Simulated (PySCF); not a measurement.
# Cl5⁺: the SCF solver's settings

Do solver options change the result for Cl5⁺, or only the number of cycles?

Computed with PySCF 2.14.0. Level: method and basis as typed in the scripts.

2 further runs of the same task are left out: 2 that didn't finish.

**1. Starting geometry**

Cl5⁺: 5 atoms, charge 1, spin multiplicity 1.

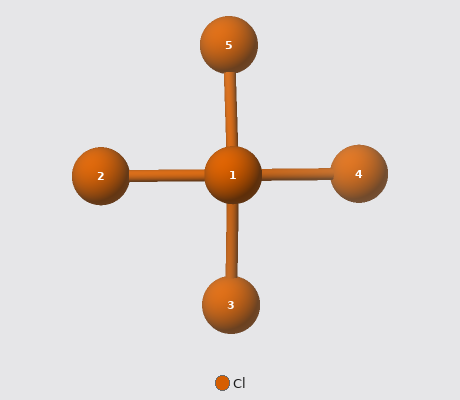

The starting geometry (chlorine orange); atoms are numbered from 1 in the order of the file.

As a file:

```
Cl    0.00000    0.00000    0.36120
Cl    2.16690    0.00000   -0.09030
Cl    0.00000    2.16690   -0.09030
Cl   -2.16690    0.00000   -0.09030
Cl    0.00000   -2.16690   -0.09030
```

**2. The base run**

Input file input.py:

```python
from pyscf import gto, dft

mol = gto.M(
    atom='Cl 0 0 0.3612; Cl 2.1669 0 -0.0903; Cl 0 2.1669 -0.0903; Cl -2.1669 0 -0.0903; Cl 0 -2.1669 -0.0903',
    basis='sto-3g',
    charge=1,
    spin=0,
    verbose=3,
)
mf = dft.UKS(mol, xc='b3lyp5')
mf = mf.density_fit(auxbasis='def2-universal-jkfit')
mf.kernel()
mf.analyze()
print('orbital energies (hartree):', [e[max(0, n-3):n+3].round(4) for e, n in zip(mf.mo_energy, mol.nelec)])
```

On the command line:

```console
> OMP_NUM_THREADS=1 python input.py
```

The log of this run is left out.

In short: E(SCF) = -2274.983428 Eh.

The dipole of an ion depends on the origin.

**3. Smearing width 0.005 hartree**

Run 1 changes smearing width: none → 0.005 hartree.

input.py: that of step 2 with these lines changed.

```diff
@@ -1,2 +1,2 @@
-from pyscf import gto, dft
+from pyscf import gto, dft, scf
 
@@ -11,2 +11,3 @@
 mf = mf.density_fit(auxbasis='def2-universal-jkfit')
+mf = scf.addons.smearing_(mf, sigma=0.005, method='fermi')
 mf.kernel()
```

On the command line:

```console
> OMP_NUM_THREADS=1 python input.py
```

Standard output:

```text
converged SCF energy = -2274.98184644243  <S^2> = -7.1054274e-15  2S+1 = 1
**** MO energy ****
                             alpha | beta                alpha | beta
MO #1   energy= -101.046608312684  | -101.046608312547  occ= 1 | 1
MO #2   energy= -100.775272407961  | -100.775272407957  occ= 1 | 1
MO #3   energy= -100.775272367767  | -100.775272367777  occ= 1 | 1
MO #4   energy= -100.775272366016  | -100.775272365999  occ= 1 | 1
MO #5   energy= -100.775264218533  | -100.775264218529  occ= 1 | 1
MO #6   energy= -9.81313748805763  | -9.81313748790037  occ= 1 | 1
MO #7   energy= -9.56427696800086  | -9.56427696799827  occ= 1 | 1
MO #8   energy= -9.56419099546619  | -9.56419099548004  occ= 1 | 1
MO #9   energy= -9.56419099390332  | -9.56419099388349  occ= 1 | 1
MO #10  energy= -9.56372564369145  | -9.56372564368855  occ= 1 | 1
MO #11  energy= -7.58777826495864  | -7.58777826484417  occ= 1 | 1
MO #12  energy= -7.58777826495438  | -7.58777826483998  occ= 1 | 1
MO #13  energy= -7.57608409913335  | -7.57608409839837  occ= 1 | 1
MO #14  energy= -7.34828298193525  | -7.34828298224107  occ= 1 | 1
MO #15  energy= -7.34828298036368  | -7.34828298057516  occ= 1 | 1
MO #16  energy= -7.34816982556279  | -7.34816982580453  occ= 1 | 1
MO #17  energy= -7.34801723343464  | -7.34801723369007  occ= 1 | 1
MO #18  energy= -7.32786627156816  | -7.32786627127526  occ= 1 | 1
MO #19  energy= -7.32775627375142  | -7.32775627346635  occ= 1 | 1
MO #20  energy= -7.32775627224724  | -7.32775627193404  occ= 1 | 1
MO #21  energy= -7.32775465642324  | -7.32775465646649  occ= 1 | 1
MO #22  energy= -7.32767916091537  | -7.32767916060852  occ= 1 | 1
MO #23  energy= -7.32725391714121  | -7.32725391718171  occ= 1 | 1
MO #24  energy= -7.32725391563695  | -7.3272539156611   occ= 1 | 1
MO #25  energy= -7.3267212228607   | -7.32672122290389  occ= 1 | 1
MO #26  energy= -1.23453457624079  | -1.23453457510468  occ= 1 | 1
MO #27  energy= -1.03078609175308  | -1.03078609183082  occ= 1 | 1
MO #28  energy= -1.03078609110713  | -1.03078609096173  occ= 1 | 1
MO #29  energy= -0.981750829455601 | -0.981750829423769 occ= 1 | 1
MO #30  energy= -0.951833923401666 | -0.951833922967366 occ= 1 | 1
MO #31  energy= -0.747084439815812 | -0.747084440555841 occ= 1 | 1
MO #32  energy= -0.747084439400952 | -0.747084439966315 occ= 1 | 1
MO #33  energy= -0.709013241389354 | -0.70901323760553  occ= 1 | 1
MO #34  energy= -0.555895938028098 | -0.555895938289019 occ= 1 | 1
MO #35  energy= -0.523946014394414 | -0.523946011636041 occ= 0.999991 | 0.999991
MO #36  energy= -0.523946014006645 | -0.523946011078242 occ= 0.999991 | 0.999991
MO #37  energy= -0.523701122259183 | -0.523701128360917 occ= 0.99999 | 0.99999
MO #38  energy= -0.510228030338341 | -0.51022802859744  occ= 0.999853 | 0.999853
MO #39  energy= -0.510228029896312 | -0.510228028206228 occ= 0.999853 | 0.999853
MO #40  energy= -0.509729424192345 | -0.509729417850833 occ= 0.999837 | 0.999837
MO #41  energy= -0.508693366088134 | -0.50869336921041  occ= 0.9998 | 0.9998
MO #42  energy= -0.485918042219564 | -0.485918042825211 occ= 0.981306 | 0.981306
MO #43  energy= -0.446495145538669 | -0.446495140037728 occ= 0.0193808 | 0.0193807
MO #44  energy= -0.357829583594253 | -0.357829586829782 occ= 3.93077e-10 | 3.93077e-10
MO #45  energy= -0.357829583105614 | -0.357829585966354 occ= 3.93077e-10 | 3.93077e-10

To work with the spin densities directly, `use mulliken_meta_spin()` only printing them here.

 ** Mulliken spin pop alpha/beta on meta-lowdin orthogonal AOs **
 ** Mulliken Spin Density (per atom)  **
spin density of  0 Cl =      0.00000
spin density of  1 Cl =     -0.00000
spin density of  2 Cl =     -0.00000
spin density of  3 Cl =     -0.00000
spin density of  4 Cl =     -0.00000
 ** Mulliken pop alpha/beta on meta-lowdin orthogonal AOs **
 ** Mulliken atomic charges   ( Nelec_alpha | Nelec_beta ) **
charge of  0Cl =      0.47282  (     8.26359      8.26359 )
charge of  1Cl =      0.13180  (     8.43410      8.43410 )
charge of  2Cl =      0.13180  (     8.43410      8.43410 )
charge of  3Cl =      0.13180  (     8.43410      8.43410 )
charge of  4Cl =      0.13180  (     8.43410      8.43410 )

WARN: System has nonzero charge 1; the dipole moment is origin-dependent.
Location of origin: [0. 0. 0.]

Dipole moment(X, Y, Z, Debye):  0.00000,  0.00000,  0.23458
orbital energies (hartree): [array([-0.5097, -0.5087, -0.4859, -0.4465, -0.3578, -0.3578]), array([-0.5097, -0.5087, -0.4859, -0.4465, -0.3578, -0.3578])]
```

It took 16 s on 1 thread of Arm Neoverse N1, shared host; peak memory 0.29 GiB.

Result: E(SCF) = -2274.981846 Eh (+0.0430 eV from the base).

The energy is that at the smeared occupations, without the entropy term.

**4. Convergence threshold 1e-13 hartree**

Run 2 changes convergence threshold: default → 1e-13 hartree.

input.py: that of step 2 with these lines changed.

```diff
@@ -11,2 +11,3 @@
 mf = mf.density_fit(auxbasis='def2-universal-jkfit')
+mf.conv_tol = 1e-13
 mf.kernel()
```

On the command line:

```console
> OMP_NUM_THREADS=1 python input.py
```

Standard output:

```text
converged SCF energy = -2274.98342751618  <S^2> = 1.2761348e-11  2S+1 = 1
**** MO energy ****
                             alpha | beta                alpha | beta
MO #1   energy= -101.047714849644  | -101.047714847457  occ= 1 | 1
MO #2   energy= -100.77531900804   | -100.775319008805  occ= 1 | 1
MO #3   energy= -100.775318965917  | -100.775318966681  occ= 1 | 1
MO #4   energy= -100.775318964963  | -100.775318965728  occ= 1 | 1
MO #5   energy= -100.775310813735  | -100.7753108145    occ= 1 | 1
MO #6   energy= -9.8141443753163   | -9.81414437288785  occ= 1 | 1
MO #7   energy= -9.56429997571124  | -9.56429997673105  occ= 1 | 1
MO #8   energy= -9.56421385429699  | -9.56421385531174  occ= 1 | 1
MO #9   energy= -9.5642138534369   | -9.5642138544524   occ= 1 | 1
MO #10  energy= -9.56374839319725  | -9.56374839421603  occ= 1 | 1
MO #11  energy= -7.58876290247952  | -7.58876289886179  occ= 1 | 1
MO #12  energy= -7.58876290247948  | -7.58876289886168  occ= 1 | 1
MO #13  energy= -7.57713711693021  | -7.57713710785301  occ= 1 | 1
MO #14  energy= -7.34847406189229  | -7.34847407027043  occ= 1 | 1
MO #15  energy= -7.34847406100983  | -7.34847406938945  occ= 1 | 1
MO #16  energy= -7.3483613017106   | -7.34836130989643  occ= 1 | 1
MO #17  energy= -7.34820830286207  | -7.34820831120445  occ= 1 | 1
MO #18  energy= -7.32789320840912  | -7.3278932041088   occ= 1 | 1
MO #19  energy= -7.32778114878226  | -7.32778114437155  occ= 1 | 1
MO #20  energy= -7.32778114794135  | -7.32778114353191  occ= 1 | 1
MO #21  energy= -7.32770639915459  | -7.32770639469374  occ= 1 | 1
MO #22  energy= -7.32760915724279  | -7.32760915771729  occ= 1 | 1
MO #23  energy= -7.3271111008756   | -7.32711110126245  occ= 1 | 1
MO #24  energy= -7.32711110003892  | -7.32711110042614  occ= 1 | 1
MO #25  energy= -7.32657612633726  | -7.32657612681051  occ= 1 | 1
MO #26  energy= -1.23517383622226  | -1.23517381996813  occ= 1 | 1
MO #27  energy= -1.03086129432887  | -1.03086130030499  occ= 1 | 1
MO #28  energy= -1.03086129391465  | -1.03086129989575  occ= 1 | 1
MO #29  energy= -0.981734676829208 | -0.981734684629928 occ= 1 | 1
MO #30  energy= -0.95182477323017  | -0.951824774061595 occ= 1 | 1
MO #31  energy= -0.747448822520878 | -0.747448833009108 occ= 1 | 1
MO #32  energy= -0.747448822245888 | -0.747448832736978 occ= 1 | 1
MO #33  energy= -0.709529678308015 | -0.70952963230929  occ= 1 | 1
MO #34  energy= -0.555732978449395 | -0.555732981318614 occ= 1 | 1
MO #35  energy= -0.523920758917804 | -0.523920720299169 occ= 1 | 1
MO #36  energy= -0.523920758654636 | -0.52392072004523  occ= 1 | 1
MO #37  energy= -0.523725729689907 | -0.523725833233126 occ= 1 | 1
MO #38  energy= -0.510202085476129 | -0.510202064363504 occ= 1 | 1
MO #39  energy= -0.510202085250155 | -0.510202064133067 occ= 1 | 1
MO #40  energy= -0.509749531581929 | -0.509749456285281 occ= 1 | 1
MO #41  energy= -0.508682008060508 | -0.508682039831454 occ= 1 | 1
MO #42  energy= -0.486413731672584 | -0.486413734849606 occ= 1 | 1
MO #43  energy= -0.445961952828901 | -0.445961940361206 occ= 0 | 0
MO #44  energy= -0.357961540692362 | -0.357961597705556 occ= 0 | 0
MO #45  energy= -0.357961540322971 | -0.357961597339209 occ= 0 | 0

To work with the spin densities directly, `use mulliken_meta_spin()` only printing them here.

 ** Mulliken spin pop alpha/beta on meta-lowdin orthogonal AOs **
 ** Mulliken Spin Density (per atom)  **
spin density of  0 Cl =      0.00000
spin density of  1 Cl =     -0.00000
spin density of  2 Cl =     -0.00000
spin density of  3 Cl =     -0.00000
spin density of  4 Cl =     -0.00000
 ** Mulliken pop alpha/beta on meta-lowdin orthogonal AOs **
 ** Mulliken atomic charges   ( Nelec_alpha | Nelec_beta ) **
charge of  0Cl =      0.47327  (     8.26336      8.26336 )
charge of  1Cl =      0.13168  (     8.43416      8.43416 )
charge of  2Cl =      0.13168  (     8.43416      8.43416 )
charge of  3Cl =      0.13168  (     8.43416      8.43416 )
charge of  4Cl =      0.13168  (     8.43416      8.43416 )

WARN: System has nonzero charge 1; the dipole moment is origin-dependent.
Location of origin: [0. 0. 0.]

Dipole moment(X, Y, Z, Debye): -0.00000, -0.00000,  0.22572
orbital energies (hartree): [array([-0.5097, -0.5087, -0.4864, -0.446 , -0.358 , -0.358 ]), array([-0.5097, -0.5087, -0.4864, -0.446 , -0.358 , -0.358 ])]
```

Wall time 25 s (1 thread of Arm Neoverse N1, shared host).

Outcome: E(SCF) = -2274.983428 Eh (no change).

**5. Point-group symmetry on**

Run 3 changes point-group symmetry: off → on.

input.py: that of step 2 with these lines changed.

```diff
@@ -7,2 +7,3 @@
     spin=0,
+    symmetry=True,
     verbose=3,
```

On the command line:

```console
> OMP_NUM_THREADS=1 python input.py
```

Standard output:

```text
converged SCF energy = -2274.98342751616  <S^2> = 1.576268e-10  2S+1 = 1
Wave-function symmetry = A1
alpha occupancy for each irrep:     A1   A2   B1   B2
                                    13    9   10   10
beta  occupancy for each irrep:     A1   A2   B1   B2
                                    13    9   10   10
**** MO energy ****
alpha MO #1 (A1 #1), energy= -101.047717815436 occ= 1
alpha MO #2 (A2 #1), energy= -100.775318810978 occ= 1
alpha MO #3 (B1 #1), energy= -100.775318768382 occ= 1
alpha MO #4 (B2 #1), energy= -100.775318768382 occ= 1
alpha MO #5 (A1 #2), energy= -100.775310616677 occ= 1
alpha MO #6 (A1 #3), energy= -9.81414700653154 occ= 1
alpha MO #7 (A2 #2), energy= -9.56429982856161 occ= 1
alpha MO #8 (B1 #2), energy= -9.56421370670301 occ= 1
alpha MO #9 (B2 #2), energy= -9.56421370670302 occ= 1
alpha MO #10 (A1 #4), energy= -9.56374824621702 occ= 1
alpha MO #11 (B1 #3), energy= -7.58876555786743 occ= 1
alpha MO #12 (B2 #3), energy= -7.58876555786742 occ= 1
alpha MO #13 (A1 #5), energy= -7.57713970982962 occ= 1
alpha MO #14 (B1 #4), energy= -7.34847397030713 occ= 1
alpha MO #15 (B2 #4), energy= -7.34847397030712 occ= 1
alpha MO #16 (A2 #3), energy= -7.34836120960642 occ= 1
alpha MO #17 (A1 #6), energy= -7.34820821138289 occ= 1
alpha MO #18 (A2 #4), energy= -7.32789300963663 occ= 1
alpha MO #19 (B1 #5), energy= -7.32778094944207 occ= 1
alpha MO #20 (B2 #5), energy= -7.32778094944212 occ= 1
alpha MO #21 (A1 #7), energy= -7.32770619977725 occ= 1
alpha MO #22 (A2 #5), energy= -7.32760900516225 occ= 1
alpha MO #23 (B1 #6), energy= -7.32711094775261 occ= 1
alpha MO #24 (B2 #6), energy= -7.32711094775258 occ= 1
alpha MO #25 (A1 #8), energy= -7.32657597423159 occ= 1
alpha MO #26 (A1 #9), energy= -1.23517497116267 occ= 1
alpha MO #27 (B1 #7), energy= -1.03086163744285 occ= 1
alpha MO #28 (B2 #7), energy= -1.03086163744285 occ= 1
alpha MO #29 (A2 #6), energy= -0.981734781928686 occ= 1
alpha MO #30 (A1 #10), energy= -0.951825007635578 occ= 1
alpha MO #31 (B1 #8), energy= -0.747449593501316 occ= 1
alpha MO #32 (B2 #8), energy= -0.747449593501317 occ= 1
alpha MO #33 (A1 #11), energy= -0.709530737443147 occ= 1
alpha MO #34 (A1 #12), energy= -0.555733003384503 occ= 1
alpha MO #35 (B1 #9), energy= -0.523920672002021 occ= 1
alpha MO #36 (B2 #9), energy= -0.523920672002024 occ= 1
alpha MO #37 (A2 #7), energy= -0.523726130909514 occ= 1
alpha MO #38 (B1 #10), energy= -0.510202057270589 occ= 1
alpha MO #39 (B2 #10), energy= -0.510202057270583 occ= 1
alpha MO #40 (A2 #8), energy= -0.509749379770648 occ= 1
alpha MO #41 (A1 #13), energy= -0.508682093300519 occ= 1
alpha MO #42 (A2 #9), energy= -0.486413728828593 occ= 1
alpha MO #43 (A1 #14), energy= -0.445962285917487 occ= 0
alpha MO #44 (B1 #11), energy= -0.357962202161255 occ= 0
alpha MO #45 (B2 #11), energy= -0.357962202161249 occ= 0
beta  MO #1 (A1 #1), energy= -101.047717855099 occ= 1
beta  MO #2 (A2 #1), energy= -100.775318802432 occ= 1
beta  MO #3 (B1 #1), energy= -100.775318759837 occ= 1
beta  MO #4 (B2 #1), energy= -100.775318759837 occ= 1
beta  MO #5 (A1 #2), energy= -100.775310608131 occ= 1
beta  MO #6 (A1 #3), energy= -9.8141470554501 occ= 1
beta  MO #7 (A2 #2), energy= -9.5642998175075 occ= 1
beta  MO #8 (B1 #2), energy= -9.56421369567276 occ= 1
beta  MO #9 (B2 #2), energy= -9.56421369567274 occ= 1
beta  MO #10 (A1 #4), energy= -9.56374823519037 occ= 1
beta  MO #11 (B1 #3), energy= -7.58876562404711 occ= 1
beta  MO #12 (B2 #3), energy= -7.58876562404711 occ= 1
beta  MO #13 (A1 #5), energy= -7.57713979929798 occ= 1
beta  MO #14 (B1 #4), energy= -7.34847389999336 occ= 1
beta  MO #15 (B2 #4), energy= -7.34847389999335 occ= 1
beta  MO #16 (A2 #3), energy= -7.34836113950792 occ= 1
beta  MO #17 (A1 #6), energy= -7.34820814111744 occ= 1
beta  MO #18 (A2 #4), energy= -7.32789303475773 occ= 1
beta  MO #19 (B1 #5), energy= -7.3277809744739 occ= 1
beta  MO #20 (B2 #5), energy= -7.32778097447394 occ= 1
beta  MO #21 (A1 #7), energy= -7.32770622510895 occ= 1
beta  MO #22 (A2 #5), energy= -7.32760900116217 occ= 1
beta  MO #23 (B1 #6), energy= -7.32711094409266 occ= 1
beta  MO #24 (B2 #6), energy= -7.32711094409263 occ= 1
beta  MO #25 (A1 #8), energy= -7.32657597024393 occ= 1
beta  MO #26 (A1 #9), energy= -1.23517524424328 occ= 1
beta  MO #27 (B1 #7), energy= -1.03086158754091 occ= 1
beta  MO #28 (B2 #7), energy= -1.0308615875409 occ= 1
beta  MO #29 (A2 #6), energy= -0.981734688129215 occ= 1
beta  MO #30 (A1 #10), energy= -0.951825005365794 occ= 1
beta  MO #31 (B1 #8), energy= -0.747449631723259 occ= 1
beta  MO #32 (B2 #8), energy= -0.747449631723255 occ= 1
beta  MO #33 (A1 #11), energy= -0.709531139947831 occ= 1
beta  MO #34 (A1 #12), energy= -0.555732980239542 occ= 1
beta  MO #35 (B1 #9), energy= -0.523920820878779 occ= 1
beta  MO #36 (B2 #9), energy= -0.52392082087877 occ= 1
beta  MO #37 (A2 #7), energy= -0.523725603964223 occ= 1
beta  MO #38 (B1 #10), energy= -0.510202090244162 occ= 1
beta  MO #39 (B2 #10), energy= -0.51020209024417 occ= 1
beta  MO #40 (A2 #8), energy= -0.509749544903881 occ= 1
beta  MO #41 (A1 #13), energy= -0.508682167194344 occ= 1
beta  MO #42 (A2 #9), energy= -0.486413699673336 occ= 1
beta  MO #43 (A1 #14), energy= -0.445962051145953 occ= 0
beta  MO #44 (B1 #11), energy= -0.357961975454289 occ= 0
beta  MO #45 (B2 #11), energy= -0.357961975454284 occ= 0
 ** Mulliken pop alpha/beta on meta-lowdin orthogonal AOs **
 ** Mulliken atomic charges   ( Nelec_alpha | Nelec_beta ) **
charge of  0Cl =      0.47326  (     8.26337      8.26337 )
charge of  1Cl =      0.13168  (     8.43416      8.43416 )
charge of  2Cl =      0.13168  (     8.43416      8.43416 )
charge of  3Cl =      0.13168  (     8.43416      8.43416 )
charge of  4Cl =      0.13168  (     8.43416      8.43416 )

WARN: System has nonzero charge 1; the dipole moment is origin-dependent.
Location of origin: [0. 0. 0.]

Dipole moment(X, Y, Z, Debye): -0.00000,  0.00000,  0.22570
orbital energies (hartree): [array([-0.5097, -0.5087, -0.4864, -0.446 , -0.358 , -0.358 ]), array([-0.5097, -0.5087, -0.4864, -0.446 , -0.358 , -0.358 ])]
```

Wall time 12 s (1 thread of Arm Neoverse N1, shared host).

Outcome: E(SCF) = -2274.983428 Eh (no change).

(Continued in part 2 of 2.)
